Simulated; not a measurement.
**Run report: AlNH$_{3}$TeF, molecular dynamics (part 1 of 4)**

- system: AlNH$_{3}$TeF
- method: RKS PBE/def2-SVP

It belongs to a series of runs on one base structure; here: dynamics from the highest image of the converged band. Figures and captions count atoms from 1; the log counts them from 0 in places.

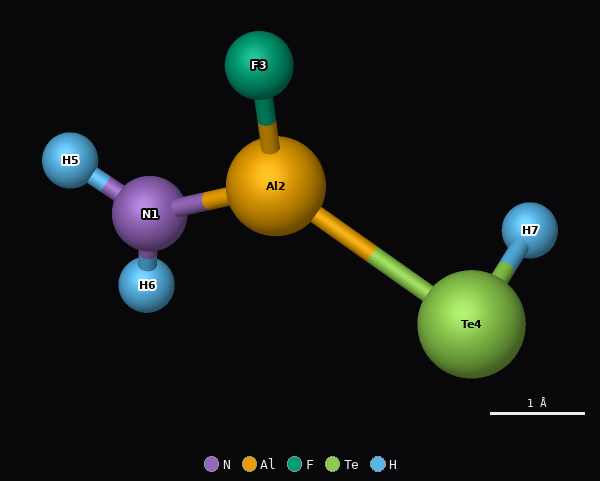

Fig. 1: The structure as given in the input (ball-and-stick view, seen at a tilt; atoms are numbered from 1 in the order of the input). Sticks mark near contacts.

**Input file**
```yaml
crystal:
  periodic: [false, false, false]
  atoms:
    - { symbol: "N", position_ang: [-0.644948, 0.769585, 0.96306] }
    - { symbol: Al, position_ang: [0.566745, -0.267083, 0.18848] }
    - { symbol: F, position_ang: [2.150781, -0.093178, 0.722558] }
    - { symbol: Te, position_ang: [-0.055772, -1.971065, -1.616385] }
    - { symbol: H, position_ang: [-0.436764, 1.465603, 1.68365] }
    - { symbol: H, position_ang: [-1.644001, 0.754951, 0.749365] }
    - { symbol: H, position_ang: [0.125259, -0.72671, -2.736331] }
basis:
  gaussian: { orbitals: def2-SVP }
hamiltonian:
  xc: pbe
md:
  timestep: 0.5
  n_steps: 200
  ensemble: nve
  temperature: 300.0
  initial_velocities: maxwell_boltzmann
  seed: 4574
```

Hardware: 2 threads of Intel Xeon (Sapphire Rapids), 16 GiB of memory available, shared host.

Launched with:
```bash
dft run input.yaml --threads 2 --pin off --max-ram 3072MiB --backend cpu --events-out ev --progress --plain --runs-dir out
```

**What the program printed**
```
Engine: dft, x86_64-unknown-linux-gnu
Functional definition: PBE
  parameter kappa = 0.804
  parameter beta = 0.06672455060314922
  exchange = pbe_x(kappa = kappa, mu = beta*pi^2/3)
  correlation = pbe_c(beta = beta)
1007 factors; their error is unknown
mean field evaluation 1: about -18125.3127 eV, gradient 7.3e1 eV
mean field evaluation 2: about -18057.2620 eV, gradient 1.6e2 eV
mean field evaluation 4: about -18135.0867 eV, gradient 1.6e1 eV
mean field evaluation 8: about -18135.8554 eV, gradient 1.2e-1 eV
mean field evaluation 16: about -18135.8155 eV, gradient 8.2e-4 eV
mean field -18135.81552178 eV, -666.4789275283 hartree, gradient 7.4e-5 eV, S^2 0.000000; 0 other end points of the search recorded, 0 dependent functions left out
the calculation of the forces begins
reference -18135.81555905 eV, -666.4789288979 hartree; 28, 28 occupied and 59, 59 virtual orbitals, 1007 factors
md step     0: t =     0.00 fs  T =   300.0 K  F+E_penalty+E_count = -18135.81552178 eV  E_kin = 0.193890 eV  conserved = -18135.62163179 eV  (27 SCF iters)
these checks for a lower state are left out or cut short: starts, cluster_reference, orbital_swaps, neighbouring_geometries, increment
1007 factors; their error is unknown
mean field -18135.81269113 eV, -666.4788235036 hartree, gradient 1.7e-5 eV, S^2 0.000000; 0 other end points of the search recorded, 0 dependent functions left out
the calculation of the forces begins
reference -18135.81272840 eV, -666.4788248733 hartree; 28, 28 occupied and 59, 59 virtual orbitals, 1007 factors
md step     1: t =     0.50 fs  T =   295.7 K  F+E_penalty+E_count = -18135.81269113 eV  E_kin = 0.191122 eV  conserved = -18135.62156875 eV  (30 SCF iters)
[... from here on the SCF iterations and repeated set-up lines of each step are left out, up to the last step ...]
md step     2: t =     1.00 fs  T =   285.2 K  F+E_penalty+E_count = -18135.80572321 eV  E_kin = 0.184310 eV  conserved = -18135.62141277 eV  (28 SCF iters)
md step     3: t =     1.50 fs  T =   272.0 K  F+E_penalty+E_count = -18135.79701898 eV  E_kin = 0.175787 eV  conserved = -18135.62123168 eV  (28 SCF iters)
md step     4: t =     2.00 fs  T =   260.3 K  F+E_penalty+E_count = -18135.78935741 eV  E_kin = 0.168247 eV  conserved = -18135.62111016 eV  (30 SCF iters)
md step     5: t =     2.50 fs  T =   253.0 K  F+E_penalty+E_count = -18135.78460619 eV  E_kin = 0.163504 eV  conserved = -18135.62110246 eV  (29 SCF iters)
md step     6: t =     3.00 fs  T =   250.2 K  F+E_penalty+E_count = -18135.78289780 eV  E_kin = 0.161697 eV  conserved = -18135.62120066 eV  (29 SCF iters)
md step     7: t =     3.50 fs  T =   249.7 K  F+E_penalty+E_count = -18135.78274081 eV  E_kin = 0.161398 eV  conserved = -18135.62134304 eV  (29 SCF iters)
md step     8: t =     4.00 fs  T =   248.3 K  F+E_penalty+E_count = -18135.78194495 eV  E_kin = 0.160490 eV  conserved = -18135.62145479 eV  (29 SCF iters)
md step     9: t =     4.50 fs  T =   243.4 K  F+E_penalty+E_count = -18135.77876546 eV  E_kin = 0.157278 eV  conserved = -18135.62148777 eV  (28 SCF iters)
md step    10: t =     5.00 fs  T =   234.0 K  F+E_penalty+E_count = -18135.77266418 eV  E_kin = 0.151228 eV  conserved = -18135.62143568 eV  (29 SCF iters)
md step    11: t =     5.50 fs  T =   221.4 K  F+E_penalty+E_count = -18135.76442750 eV  E_kin = 0.143100 eV  conserved = -18135.62132788 eV  (29 SCF iters)
md step    12: t =     6.00 fs  T =   208.1 K  F+E_penalty+E_count = -18135.75572559 eV  E_kin = 0.134514 eV  conserved = -18135.62121148 eV  (28 SCF iters)
md step    13: t =     6.50 fs  T =   196.9 K  F+E_penalty+E_count = -18135.74837627 eV  E_kin = 0.127243 eV  conserved = -18135.62113333 eV  (28 SCF iters)
md step    14: t =     7.00 fs  T =   189.5 K  F+E_penalty+E_count = -18135.74359985 eV  E_kin = 0.122474 eV  conserved = -18135.62112587 eV  (29 SCF iters)
md step    15: t =     7.50 fs  T =   186.2 K  F+E_penalty+E_count = -18135.74150955 eV  E_kin = 0.120314 eV  conserved = -18135.62119541 eV  (28 SCF iters)
md step    16: t =     8.00 fs  T =   185.2 K  F+E_penalty+E_count = -18135.74101639 eV  E_kin = 0.119698 eV  conserved = -18135.62131852 eV  (28 SCF iters)
md step    17: t =     8.50 fs  T =   183.8 K  F+E_penalty+E_count = -18135.74020746 eV  E_kin = 0.118760 eV  conserved = -18135.62144714 eV  (28 SCF iters)
md step    18: t =     9.00 fs  T =   178.8 K  F+E_penalty+E_count = -18135.73710598 eV  E_kin = 0.115582 eV  conserved = -18135.62152414 eV  (29 SCF iters)
md step    19: t =     9.50 fs  T =   168.7 K  F+E_penalty+E_count = -18135.73056286 eV  E_kin = 0.109057 eV  conserved = -18135.62150579 eV  (29 SCF iters)
md step    20: t =    10.00 fs  T =   154.0 K  F+E_penalty+E_count = -18135.72092039 eV  E_kin = 0.099534 eV  conserved = -18135.62138614 eV  (28 SCF iters)
md step    21: t =    10.50 fs  T =   137.5 K  F+E_penalty+E_count = -18135.71008173 eV  E_kin = 0.088873 eV  conserved = -18135.62120896 eV  (28 SCF iters)
md step    22: t =    11.00 fs  T =   123.4 K  F+E_penalty+E_count = -18135.70081267 eV  E_kin = 0.079758 eV  conserved = -18135.62105509 eV  (28 SCF iters)
md step    23: t =    11.50 fs  T =   115.3 K  F+E_penalty+E_count = -18135.69549510 eV  E_kin = 0.074494 eV  conserved = -18135.62100113 eV  (28 SCF iters)
md step    24: t =    12.00 fs  T =   114.3 K  F+E_penalty+E_count = -18135.69496390 eV  E_kin = 0.073891 eV  conserved = -18135.62107292 eV  (28 SCF iters)
md step    25: t =    12.50 fs  T =   119.0 K  F+E_penalty+E_count = -18135.69811591 eV  E_kin = 0.076886 eV  conserved = -18135.62122975 eV  (28 SCF iters)
md step    26: t =    13.00 fs  T =   125.5 K  F+E_penalty+E_count = -18135.70252390 eV  E_kin = 0.081132 eV  conserved = -18135.62139194 eV  (28 SCF iters)
md step    27: t =    13.50 fs  T =   130.2 K  F+E_penalty+E_count = -18135.70565167 eV  E_kin = 0.084164 eV  conserved = -18135.62148784 eV  (28 SCF iters)
md step    28: t =    14.00 fs  T =   130.7 K  F+E_penalty+E_count = -18135.70596816 eV  E_kin = 0.084482 eV  conserved = -18135.62148616 eV  (28 SCF iters)
md step    29: t =    14.50 fs  T =   127.0 K  F+E_penalty+E_count = -18135.70345801 eV  E_kin = 0.082058 eV  conserved = -18135.62140012 eV  (28 SCF iters)
md step    30: t =    15.00 fs  T =   120.9 K  F+E_penalty+E_count = -18135.69943830 eV  E_kin = 0.078165 eV  conserved = -18135.62127282 eV  (28 SCF iters)
md step    31: t =    15.50 fs  T =   115.6 K  F+E_penalty+E_count = -18135.69589050 eV  E_kin = 0.074733 eV  conserved = -18135.62115768 eV  (28 SCF iters)
md step    32: t =    16.00 fs  T =   113.7 K  F+E_penalty+E_count = -18135.69461674 eV  E_kin = 0.073516 eV  conserved = -18135.62110037 eV  (29 SCF iters)
md step    33: t =    16.50 fs  T =   116.6 K  F+E_penalty+E_count = -18135.69651480 eV  E_kin = 0.075390 eV  conserved = -18135.62112438 eV  (29 SCF iters)
md step    34: t =    17.00 fs  T =   123.8 K  F+E_penalty+E_count = -18135.70120729 eV  E_kin = 0.079985 eV  conserved = -18135.62122243 eV  (29 SCF iters)
md step    35: t =    17.50 fs  T =   132.8 K  F+E_penalty+E_count = -18135.70716143 eV  E_kin = 0.085805 eV  conserved = -18135.62135692 eV  (28 SCF iters)
md step    36: t =    18.00 fs  T =   140.5 K  F+E_penalty+E_count = -18135.71228749 eV  E_kin = 0.090816 eV  conserved = -18135.62147111 eV  (29 SCF iters)
md step    37: t =    18.50 fs  T =   144.4 K  F+E_penalty+E_count = -18135.71483113 eV  E_kin = 0.093321 eV  conserved = -18135.62150992 eV  (29 SCF iters)
md step    38: t =    19.00 fs  T =   143.6 K  F+E_penalty+E_count = -18135.71422770 eV  E_kin = 0.092783 eV  conserved = -18135.62144486 eV  (29 SCF iters)
md step    39: t =    19.50 fs  T =   139.6 K  F+E_penalty+E_count = -18135.71152406 eV  E_kin = 0.090229 eV  conserved = -18135.62129530 eV  (28 SCF iters)
md step    40: t =    20.00 fs  T =   136.1 K  F+E_penalty+E_count = -18135.70906021 eV  E_kin = 0.087932 eV  conserved = -18135.62112794 eV  (29 SCF iters)
md step    41: t =    20.50 fs  T =   136.8 K  F+E_penalty+E_count = -18135.70942448 eV  E_kin = 0.088395 eV  conserved = -18135.62102930 eV  (28 SCF iters)
md step    42: t =    21.00 fs  T =   144.0 K  F+E_penalty+E_count = -18135.71413557 eV  E_kin = 0.093081 eV  conserved = -18135.62105492 eV  (28 SCF iters)
md step    43: t =    21.50 fs  T =   157.2 K  F+E_penalty+E_count = -18135.72279767 eV  E_kin = 0.101602 eV  conserved = -18135.62119531 eV  (29 SCF iters)
md step    44: t =    22.00 fs  T =   173.1 K  F+E_penalty+E_count = -18135.73324609 eV  E_kin = 0.111865 eV  conserved = -18135.62138133 eV  (28 SCF iters)
md step    45: t =    22.50 fs  T =   187.3 K  F+E_penalty+E_count = -18135.74258651 eV  E_kin = 0.121058 eV  conserved = -18135.62152884 eV  (28 SCF iters)
md step    46: t =    23.00 fs  T =   196.4 K  F+E_penalty+E_count = -18135.74848707 eV  E_kin = 0.126905 eV  conserved = -18135.62158209 eV  (28 SCF iters)
md step    47: t =    23.50 fs  T =   198.9 K  F+E_penalty+E_count = -18135.75005761 eV  E_kin = 0.128525 eV  conserved = -18135.62153258 eV  (28 SCF iters)
md step    48: t =    24.00 fs  T =   195.9 K  F+E_penalty+E_count = -18135.74801062 eV  E_kin = 0.126599 eV  conserved = -18135.62141144 eV  (27 SCF iters)
md step    49: t =    24.50 fs  T =   190.2 K  F+E_penalty+E_count = -18135.74419600 eV  E_kin = 0.122926 eV  conserved = -18135.62127018 eV  (28 SCF iters)
md step    50: t =    25.00 fs  T =   185.1 K  F+E_penalty+E_count = -18135.74079988 eV  E_kin = 0.119639 eV  conserved = -18135.62116103 eV  (29 SCF iters)
md step    51: t =    25.50 fs  T =   183.2 K  F+E_penalty+E_count = -18135.73952068 eV  E_kin = 0.118400 eV  conserved = -18135.62112106 eV  (28 SCF iters)
md step    52: t =    26.00 fs  T =   185.4 K  F+E_penalty+E_count = -18135.74098173 eV  E_kin = 0.119820 eV  conserved = -18135.62116147 eV  (29 SCF iters)
md step    53: t =    26.50 fs  T =   190.8 K  F+E_penalty+E_count = -18135.74455528 eV  E_kin = 0.123292 eV  conserved = -18135.62126371 eV  (29 SCF iters)
md step    54: t =    27.00 fs  T =   196.9 K  F+E_penalty+E_count = -18135.74865662 eV  E_kin = 0.127272 eV  conserved = -18135.62138468 eV  (29 SCF iters)
md step    55: t =    27.50 fs  T =   201.1 K  F+E_penalty+E_count = -18135.75142351 eV  E_kin = 0.129953 eV  conserved = -18135.62147046 eV  (29 SCF iters)
md step    56: t =    28.00 fs  T =   201.3 K  F+E_penalty+E_count = -18135.75155704 eV  E_kin = 0.130080 eV  conserved = -18135.62147681 eV  (29 SCF iters)
md step    57: t =    28.50 fs  T =   197.4 K  F+E_penalty+E_count = -18135.74899876 eV  E_kin = 0.127608 eV  conserved = -18135.62139104 eV  (29 SCF iters)
md step    58: t =    29.00 fs  T =   191.6 K  F+E_penalty+E_count = -18135.74510570 eV  E_kin = 0.123860 eV  conserved = -18135.62124581 eV  (30 SCF iters)
md step    59: t =    29.50 fs  T =   187.2 K  F+E_penalty+E_count = -18135.74212638 eV  E_kin = 0.121015 eV  conserved = -18135.62111166 eV  (30 SCF iters)
md step    60: t =    30.00 fs  T =   187.3 K  F+E_penalty+E_count = -18135.74211482 eV  E_kin = 0.121052 eV  conserved = -18135.62106243 eV  (30 SCF iters)
md step    61: t =    30.50 fs  T =   192.9 K  F+E_penalty+E_count = -18135.74581255 eV  E_kin = 0.124682 eV  conserved = -18135.62113082 eV  (30 SCF iters)
md step    62: t =    31.00 fs  T =   202.5 K  F+E_penalty+E_count = -18135.75215836 eV  E_kin = 0.130872 eV  conserved = -18135.62128660 eV  (29 SCF iters)
md step    63: t =    31.50 fs  T =   212.4 K  F+E_penalty+E_count = -18135.75874614 eV  E_kin = 0.137291 eV  conserved = -18135.62145528 eV  (30 SCF iters)
md step    64: t =    32.00 fs  T =   218.8 K  F+E_penalty+E_count = -18135.76295570 eV  E_kin = 0.141394 eV  conserved = -18135.62156176 eV  (28 SCF iters)
md step    65: t =    32.50 fs  T =   219.0 K  F+E_penalty+E_count = -18135.76311052 eV  E_kin = 0.141544 eV  conserved = -18135.62156626 eV  (29 SCF iters)
md step    66: t =    33.00 fs  T =   213.0 K  F+E_penalty+E_count = -18135.75911018 eV  E_kin = 0.137635 eV  conserved = -18135.62147480 eV  (30 SCF iters)
md step    67: t =    33.50 fs  T =   202.7 K  F+E_penalty+E_count = -18135.75235654 eV  E_kin = 0.131028 eV  conserved = -18135.62132827 eV  (30 SCF iters)
md step    68: t =    34.00 fs  T =   191.8 K  F+E_penalty+E_count = -18135.74512594 eV  E_kin = 0.123943 eV  conserved = -18135.62118249 eV  (30 SCF iters)
md step    69: t =    34.50 fs  T =   183.5 K  F+E_penalty+E_count = -18135.73969390 eV  E_kin = 0.118606 eV  conserved = -18135.62108819 eV  (30 SCF iters)
md step    70: t =    35.00 fs  T =   180.2 K  F+E_penalty+E_count = -18135.73753320 eV  E_kin = 0.116458 eV  conserved = -18135.62107524 eV  (30 SCF iters)
md step    71: t =    35.50 fs  T =   182.1 K  F+E_penalty+E_count = -18135.73884049 eV  E_kin = 0.117696 eV  conserved = -18135.62114405 eV  (30 SCF iters)
md step    72: t =    36.00 fs  T =   187.6 K  F+E_penalty+E_count = -18135.74252995 eV  E_kin = 0.121264 eV  conserved = -18135.62126633 eV  (30 SCF iters)
md step    73: t =    36.50 fs  T =   193.9 K  F+E_penalty+E_count = -18135.74668368 eV  E_kin = 0.125290 eV  conserved = -18135.62139404 eV  (30 SCF iters)
md step    74: t =    37.00 fs  T =   197.8 K  F+E_penalty+E_count = -18135.74931085 eV  E_kin = 0.127836 eV  conserved = -18135.62147516 eV  (28 SCF iters)
md step    75: t =    37.50 fs  T =   197.6 K  F+E_penalty+E_count = -18135.74916501 eV  E_kin = 0.127693 eV  conserved = -18135.62147212 eV  (30 SCF iters)
md step    76: t =    38.00 fs  T =   193.3 K  F+E_penalty+E_count = -18135.74631876 eV  E_kin = 0.124938 eV  conserved = -18135.62138081 eV  (30 SCF iters)
md step    77: t =    38.50 fs  T =   187.2 K  F+E_penalty+E_count = -18135.74220637 eV  E_kin = 0.120966 eV  conserved = -18135.62124049 eV  (30 SCF iters)
md step    78: t =    39.00 fs  T =   182.4 K  F+E_penalty+E_count = -18135.73899916 eV  E_kin = 0.117877 eV  conserved = -18135.62112252 eV  (30 SCF iters)
md step    79: t =    39.50 fs  T =   181.7 K  F+E_penalty+E_count = -18135.73850830 eV  E_kin = 0.117414 eV  conserved = -18135.62109412 eV  (30 SCF iters)
md step    80: t =    40.00 fs  T =   185.7 K  F+E_penalty+E_count = -18135.74116897 eV  E_kin = 0.119993 eV  conserved = -18135.62117637 eV  (28 SCF iters)
md step    81: t =    40.50 fs  T =   192.5 K  F+E_penalty+E_count = -18135.74572883 eV  E_kin = 0.124401 eV  conserved = -18135.62132825 eV  (30 SCF iters)
md step    82: t =    41.00 fs  T =   198.7 K  F+E_penalty+E_count = -18135.74986905 eV  E_kin = 0.128397 eV  conserved = -18135.62147170 eV  (30 SCF iters)
md step    83: t =    41.50 fs  T =   200.9 K  F+E_penalty+E_count = -18135.75139014 eV  E_kin = 0.129853 eV  conserved = -18135.62153738 eV  (30 SCF iters)
md step    84: t =    42.00 fs  T =   197.7 K  F+E_penalty+E_count = -18135.74928037 eV  E_kin = 0.127782 eV  conserved = -18135.62149847 eV  (30 SCF iters)
md step    85: t =    42.50 fs  T =   190.0 K  F+E_penalty+E_count = -18135.74414478 eV  E_kin = 0.122768 eV  conserved = -18135.62137648 eV  (30 SCF iters)
md step    86: t =    43.00 fs  T =   180.5 K  F+E_penalty+E_count = -18135.73788896 eV  E_kin = 0.116665 eV  conserved = -18135.62122426 eV  (30 SCF iters)
md step    87: t =    43.50 fs  T =   173.0 K  F+E_penalty+E_count = -18135.73290407 eV  E_kin = 0.111803 eV  conserved = -18135.62110059 eV  (30 SCF iters)
md step    88: t =    44.00 fs  T =   170.3 K  F+E_penalty+E_count = -18135.73114511 eV  E_kin = 0.110097 eV  conserved = -18135.62104798 eV  (30 SCF iters)
md step    89: t =    44.50 fs  T =   173.9 K  F+E_penalty+E_count = -18135.73345480 eV  E_kin = 0.112375 eV  conserved = -18135.62108024 eV  (30 SCF iters)
md step    90: t =    45.00 fs  T =   182.8 K  F+E_penalty+E_count = -18135.73933546 eV  E_kin = 0.118154 eV  conserved = -18135.62118177 eV  (30 SCF iters)
md step    91: t =    45.50 fs  T =   194.8 K  F+E_penalty+E_count = -18135.74718843 eV  E_kin = 0.125873 eV  conserved = -18135.62131575 eV  (30 SCF iters)
md step    92: t =    46.00 fs  T =   206.5 K  F+E_penalty+E_count = -18135.75489747 eV  E_kin = 0.133462 eV  conserved = -18135.62143595 eV  (30 SCF iters)
md step    93: t =    46.50 fs  T =   215.2 K  F+E_penalty+E_count = -18135.76056498 eV  E_kin = 0.139066 eV  conserved = -18135.62149941 eV  (30 SCF iters)
md step    94: t =    47.00 fs  T =   219.3 K  F+E_penalty+E_count = -18135.76319056 eV  E_kin = 0.141710 eV  conserved = -18135.62148007 eV  (30 SCF iters)
md step    95: t =    47.50 fs  T =   219.2 K  F+E_penalty+E_count = -18135.76306926 eV  E_kin = 0.141687 eV  conserved = -18135.62138260 eV  (30 SCF iters)
md step    96: t =    48.00 fs  T =   217.3 K  F+E_penalty+E_count = -18135.76169905 eV  E_kin = 0.140450 eV  conserved = -18135.62124912 eV  (30 SCF iters)
md step    97: t =    48.50 fs  T =   216.6 K  F+E_penalty+E_count = -18135.76111502 eV  E_kin = 0.139968 eV  conserved = -18135.62114660 eV  (30 SCF iters)
md step    98: t =    49.00 fs  T =   219.3 K  F+E_penalty+E_count = -18135.76286270 eV  E_kin = 0.141730 eV  conserved = -18135.62113232 eV  (30 SCF iters)
md step    99: t =    49.50 fs  T =   225.8 K  F+E_penalty+E_count = -18135.76713492 eV  E_kin = 0.145918 eV  conserved = -18135.62121727 eV  (29 SCF iters)
md step   100: t =    50.00 fs  T =   234.0 K  F+E_penalty+E_count = -18135.77261577 eV  E_kin = 0.151260 eV  conserved = -18135.62135539 eV  (30 SCF iters)
md step   101: t =    50.50 fs  T =   240.9 K  F+E_penalty+E_count = -18135.77717593 eV  E_kin = 0.155704 eV  conserved = -18135.62147178 eV  (30 SCF iters)
md step   102: t =    51.00 fs  T =   243.7 K  F+E_penalty+E_count = -18135.77900829 eV  E_kin = 0.157501 eV  conserved = -18135.62150687 eV  (30 SCF iters)
md step   103: t =    51.50 fs  T =   241.5 K  F+E_penalty+E_count = -18135.77754436 eV  E_kin = 0.156098 eV  conserved = -18135.62144608 eV  (30 SCF iters)
md step   104: t =    52.00 fs  T =   235.8 K  F+E_penalty+E_count = -18135.77369483 eV  E_kin = 0.152374 eV  conserved = -18135.62132070 eV  (30 SCF iters)
md step   105: t =    52.50 fs  T =   229.3 K  F+E_penalty+E_count = -18135.76938416 eV  E_kin = 0.148197 eV  conserved = -18135.62118715 eV  (29 SCF iters)
```

Time and hardware: the PBE/def2-SVP dynamics run behind this (7 atoms in its input) took 2.9 min of wall time on 2 threads of Intel Xeon Platinum 8488C (Sapphire Rapids). The machine was shared, and the program was a development build.
